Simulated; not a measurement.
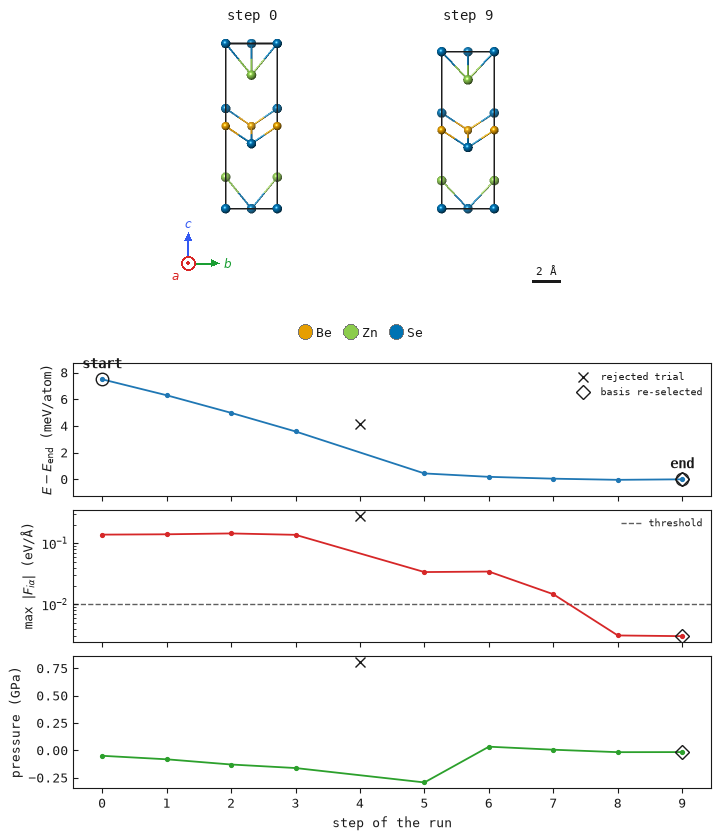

First and last geometry of a relaxation of solid BeZnSe2 (a generated structure, set up in P4/nmm), with the history of the run. A ball-and-stick model of the cell of the calculation, seen along the a axis.

These are results of an electronic-structure code, DFT PBE, scalar-relativistic, plane waves, PAW, not measurements. Set-up: plane-wave cutoff 420 eV; k-point mesh 10 × 10 × 4; occupations gaussian; smearing width 0.1 eV; no spin polarisation; cell and atoms relaxed; force threshold 0.01 eV/Å; at most 80 steps.

Question: Did the run converge, and what did it change?

Answer: It converged. Over 7 accepted moves (9 points after the start) the energy falls by 7.5 meV per atom. The largest force component goes from 0.14 to 0.003 eV/Å. Pressure: −0.05 GPa at the start and −0.02 GPa at the end. The line search rejected the trial step at point 4 of the run, counted from 0. At 1 point the geometry stayed and the basis and grid were re-selected for the new cell (energy shift of less than 0.05 meV per atom at most each time). The largest moves relative to the cell, 0.14 Å, are those of Zn atoms. Largest moves by element: Zn 0.14 Å, Se 0.04 Å. Be stays in place. Cell: a = b 3.812 → 3.888 Å (+2.0 %), c 12.204 → 11.598 Å (−5.0 %). Volume −1.1 %. Some distances before and after: Se–Zn 3.012 → 2.845 Å, Se–Se 2.695 → 2.749 Å, Be–Se 2.307 → 2.323 Å. Among the angles between lasting bonds that change: Se–Zn–Se 78.5° → 86.2°, Se–Be–Se 111.4° → 113.6°, Be–Se–Be 111.4° → 113.6°. The space group stays P4/nmm (No. 129).

Time and hardware: the PBE cell relaxation behind this (8 atoms in its input) took 6.9 min (wall time) on one thread of Intel Xeon Platinum 8488C (Sapphire Rapids), with a peak memory of 0.8 GiB. Launch command: `dft run input.yaml --threads 1 --pin off --max-ram 2560MiB --backend cpu --events-out ev --progress --plain --runs-dir out`. The host was shared, so the time is rough. The program was a development build.
